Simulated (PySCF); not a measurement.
Spin–spin coupling calculation, with input and output: C$_{3}$H$_{6}$Cl$_{2}$

C$_{3}$H$_{6}$Cl$_{2}$ (1,1-dichloropropane), computed with KT2/Sadlej pVTZ indirect spin-spin coupling, non-relativistic, gas phase (PySCF 2.14.0).

The run did not end well. The geometry comes from this level: GFN2-xTB.

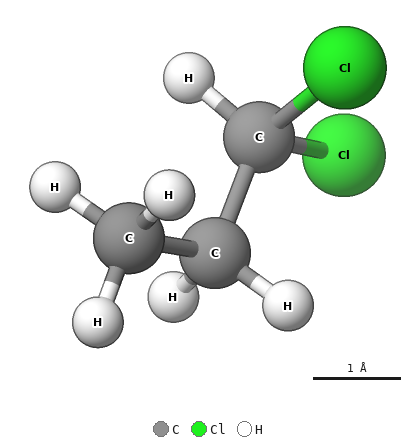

**Figure 1.** The input geometry (ball-and-stick view, seen at a tilt). Bond lengths as drawn: C–C 1.52 Å, C–Cl 1.78 Å and C–H 1.09 Å.

Input:
```
{"job": {"kind": "j", "xc": "KT2", "basis": "Sadlej pVTZ", "scf": {"diis": false, "max_cycle": 53}}, "charge": 0, "multiplicity": 1}
C     -1.324241     0.052991    -0.213592
C     -0.052852    -0.153522     0.601425
C      1.185949    -0.046610    -0.268046
Cl     1.399710     1.613274    -0.874115
Cl     2.639132    -0.512921     0.652293
H     -2.194325    -0.040688     0.429991
H     -1.397532    -0.690254    -1.004024
H     -1.332085     1.040876    -0.665704
H      0.006122     0.586485     1.401215
H     -0.060342    -1.146497     1.055943
H      1.135888    -0.700463    -1.141349
```

The first line tells a small driver script what to run in PySCF; the rest is the geometry in Å.

Launched with:
```bash
OMP_NUM_THREADS=1 python <driver script> task.json out
```

Log:
```
final grid: 89352 points
cycle   1  E = -1047.2222480033  dE =  3.234e-01  |g| = 4.508e-01  |ddm| = 1.761e+01
cycle   2  E = -1047.1655661557  dE =  5.668e-02  |g| = 6.594e-01  |ddm| = 4.178e+00
cycle   3  E = -1046.9992815881  dE =  1.663e-01  |g| = 1.046e+00  |ddm| = 5.683e+00
cycle   4  E = -1046.3129812481  dE =  6.863e-01  |g| = 1.980e+00  |ddm| = 7.903e+00
cycle   5  E = -1044.6560057837  dE =  1.657e+00  |g| = 2.940e+00  |ddm| = 1.352e+01
cycle   6  E = -1028.0549437883  dE =  1.660e+01  |g| = 7.494e+00  |ddm| = 3.910e+01
cycle   7  E = -956.0017844400  dE =  7.205e+01  |g| = 1.207e+01  |ddm| = 1.990e+02
cycle   8  E = -936.9044475578  dE =  1.910e+01  |g| = 1.055e+01  |ddm| = 2.018e+02
cycle   9  E = -699.3692999320  dE =  2.375e+02  |g| = 1.703e+01  |ddm| = 4.419e+02
cycle  10  E = -864.7151506119  dE = -1.653e+02  |g| = 1.783e+01  |ddm| = 5.364e+02
cycle  11  E = -720.2477242380  dE =  1.445e+02  |g| = 1.689e+01  |ddm| = 5.416e+02
cycle  12  E = -862.3332482125  dE = -1.421e+02  |g| = 1.785e+01  |ddm| = 5.869e+02
cycle  13  E = -720.8878261910  dE =  1.414e+02  |g| = 1.695e+01  |ddm| = 5.851e+02
cycle  14  E = -862.1248553876  dE = -1.412e+02  |g| = 1.789e+01  |ddm| = 5.867e+02
cycle  15  E = -720.9529917675  dE =  1.412e+02  |g| = 1.696e+01  |ddm| = 5.865e+02
cycle  16  E = -862.1005538993  dE = -1.411e+02  |g| = 1.789e+01  |ddm| = 5.865e+02
cycle  17  E = -720.9603569683  dE =  1.411e+02  |g| = 1.696e+01  |ddm| = 5.865e+02
cycle  18  E = -862.0976719108  dE = -1.411e+02  |g| = 1.789e+01  |ddm| = 5.865e+02
cycle  19  E = -720.9612164556  dE =  1.411e+02  |g| = 1.696e+01  |ddm| = 5.865e+02
cycle  20  E = -862.0973271844  dE = -1.411e+02  |g| = 1.789e+01  |ddm| = 5.865e+02
cycle  21  E = -720.9613184977  dE =  1.411e+02  |g| = 1.696e+01  |ddm| = 5.865e+02
cycle  22  E = -862.0972857290  dE = -1.411e+02  |g| = 1.789e+01  |ddm| = 5.865e+02
cycle  23  E = -720.9613307253  dE =  1.411e+02  |g| = 1.696e+01  |ddm| = 5.865e+02
cycle  24  E = -862.0972807293  dE = -1.411e+02  |g| = 1.789e+01  |ddm| = 5.865e+02
cycle  25  E = -720.9613321975  dE =  1.411e+02  |g| = 1.696e+01  |ddm| = 5.865e+02
cycle  26  E = -862.0972801254  dE = -1.411e+02  |g| = 1.789e+01  |ddm| = 5.865e+02
cycle  27  E = -720.9613323751  dE =  1.411e+02  |g| = 1.696e+01  |ddm| = 5.865e+02
cycle  28  E = -862.0972800524  dE = -1.411e+02  |g| = 1.789e+01  |ddm| = 5.865e+02
cycle  29  E = -720.9613323966  dE =  1.411e+02  |g| = 1.696e+01  |ddm| = 5.865e+02
cycle  30  E = -862.0972800435  dE = -1.411e+02  |g| = 1.789e+01  |ddm| = 5.865e+02
cycle  31  E = -720.9613323992  dE =  1.411e+02  |g| = 1.696e+01  |ddm| = 5.865e+02
cycle  32  E = -862.0972800425  dE = -1.411e+02  |g| = 1.789e+01  |ddm| = 5.865e+02
cycle  33  E = -720.9613323995  dE =  1.411e+02  |g| = 1.696e+01  |ddm| = 5.865e+02
cycle  34  E = -862.0972800423  dE = -1.411e+02  |g| = 1.789e+01  |ddm| = 5.865e+02
cycle  35  E = -720.9613323995  dE =  1.411e+02  |g| = 1.696e+01  |ddm| = 5.865e+02
cycle  36  E = -862.0972800423  dE = -1.411e+02  |g| = 1.789e+01  |ddm| = 5.865e+02
cycle  37  E = -720.9613323995  dE =  1.411e+02  |g| = 1.696e+01  |ddm| = 5.865e+02
cycle  38  E = -862.0972800423  dE = -1.411e+02  |g| = 1.789e+01  |ddm| = 5.865e+02
cycle  39  E = -720.9613323996  dE =  1.411e+02  |g| = 1.696e+01  |ddm| = 5.865e+02
cycle  40  E = -862.0972800423  dE = -1.411e+02  |g| = 1.789e+01  |ddm| = 5.865e+02
cycle  41  E = -720.9613323996  dE =  1.411e+02  |g| = 1.696e+01  |ddm| = 5.865e+02
cycle  42  E = -862.0972800423  dE = -1.411e+02  |g| = 1.789e+01  |ddm| = 5.865e+02
cycle  43  E = -720.9613323996  dE =  1.411e+02  |g| = 1.696e+01  |ddm| = 5.865e+02
cycle  44  E = -862.0972800423  dE = -1.411e+02  |g| = 1.789e+01  |ddm| = 5.865e+02
cycle  45  E = -720.9613323996  dE =  1.411e+02  |g| = 1.696e+01  |ddm| = 5.865e+02
cycle  46  E = -862.0972800423  dE = -1.411e+02  |g| = 1.789e+01  |ddm| = 5.865e+02
cycle  47  E = -720.9613323996  dE =  1.411e+02  |g| = 1.696e+01  |ddm| = 5.865e+02
cycle  48  E = -862.0972800423  dE = -1.411e+02  |g| = 1.789e+01  |ddm| = 5.865e+02
cycle  49  E = -720.9613323996  dE =  1.411e+02  |g| = 1.696e+01  |ddm| = 5.865e+02
cycle  50  E = -862.0972800423  dE = -1.411e+02  |g| = 1.789e+01  |ddm| = 5.865e+02
cycle  51  E = -720.9613323995  dE =  1.411e+02  |g| = 1.696e+01  |ddm| = 5.865e+02
cycle  52  E = -862.0972800423  dE = -1.411e+02  |g| = 1.789e+01  |ddm| = 5.865e+02
cycle  53  E = -720.9613323996  dE =  1.411e+02  |g| = 1.696e+01  |ddm| = 5.865e+02
SCF not converged, last energy = -720.9613323996
```

Outcome:

```csv
quantity,value
outcome,not converged
total energy,−720.961332 hartree
HOMO,−61.39 eV
LUMO,−59.98 eV
dipole moment,413.75 D
hardware,"1 CPU thread, shared host"
wall time,76 s
peak memory,0.51 GiB
```

Diagnosis:

Some settings of this run were drawn to be unusual or wrong. The run did not converge. At least one of its steps failed, so the values that rest on that step are not results.

Hardware used: one thread of Arm Neoverse V2. The machine was shared with other jobs.
